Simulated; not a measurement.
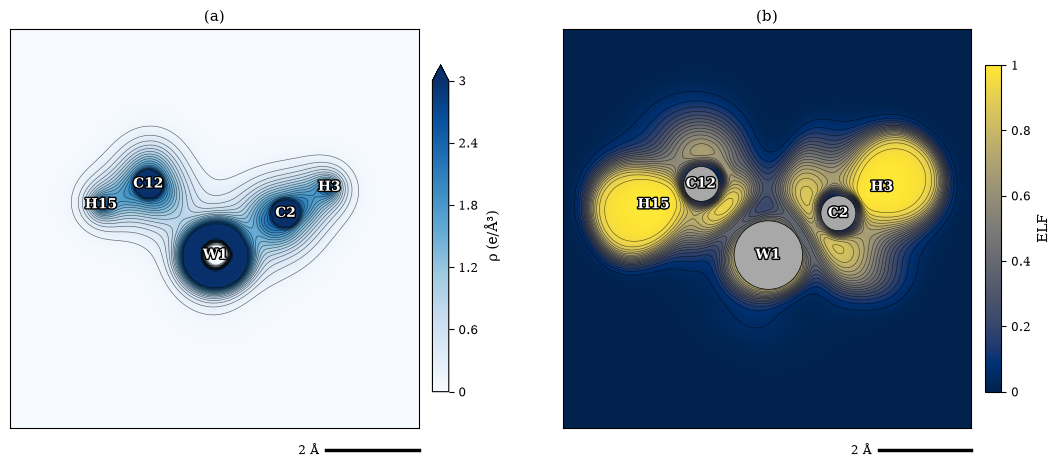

The picture shows: C$_{4}$H$_{10}$W (W(CH)Me3). (a) electron density; (b) ELF on the plane of atoms C2, W1 and C12. Grey discs cover the atomic cores in the ELF map.

Geometry: PBE-D4/def2-SVP; core potentials replace the inner electrons of W; not at a stationary point (largest force 1.2 eV/Å).

Theory: RKS PBE0-D4/def2-TZVP.

The calculation's input:

```
crystal:
  periodic: [false, false, false]
  atoms:
    - {symbol: W, position_ang: [0.000198, 0.000396, 0.106529]}
    - {symbol: C, position_ang: [-0.003693, 0.007959, 1.869019]}
    - {symbol: H, position_ang: [-0.005728, 0.013704, 2.969894]}
    - {symbol: C, position_ang: [2.065527, -0.004113, -0.343792]}
    - {symbol: H, position_ang: [2.209578, -0.027665, -1.450920]}
    - {symbol: H, position_ang: [2.586632, -0.877499, 0.105600]}
    - {symbol: H, position_ang: [2.557558, 0.907864, 0.061808]}
    - {symbol: C, position_ang: [-1.029297, 1.787064, -0.358315]}
    - {symbol: H, position_ang: [-1.080058, 1.915039, -1.466505]}
    - {symbol: H, position_ang: [-0.535529, 2.679304, 0.084961]}
    - {symbol: H, position_ang: [-2.065474, 1.758197, 0.046582]}
    - {symbol: C, position_ang: [-1.033704, -1.787608, -0.343263]}
    - {symbol: H, position_ang: [-2.054213, -1.798533, 0.097984]}
    - {symbol: H, position_ang: [-0.494351, -2.668278, 0.070952]}
    - {symbol: H, position_ang: [-1.117436, -1.905822, -1.450514]}
basis:
  gaussian: {orbitals: def2-TZVP, initial_orbitals: start.molden}
hamiltonian: {xc: pbe0, dispersion: d4}
scf: {omitted_lower_state_checks: [starts]}
output: {forces: true, orbitals: {seedname: orbitals}}
```

Command:

```sh
dft run in.yaml --threads 4 --pin off --events-out ev --progress --plain --max-ram 4787MiB
```

What do the fields say about this system?

- Atoms in the plane: W, C and H.
- C–W (1.76 Å): the density is about 1.6 e/Å³ at the midpoint; the ELF peaks at about 0.70 in the valence shell of C, 0.6 Å from its nucleus, and is about 0.40 at the midpoint.
- C–H (1.10 Å): ρ is about 1.9 e/Å³ halfway; the ELF climbs to about 1 towards the hydrogen, as it does in any bond to H: a covalent bond by its length.

The PBE0-D4/def2-TZVP single point behind this (15 atoms in its input) took 4.8 s (wall time) on 4 threads of Arm Neoverse V2. The host was shared with other jobs. The program was a development build.
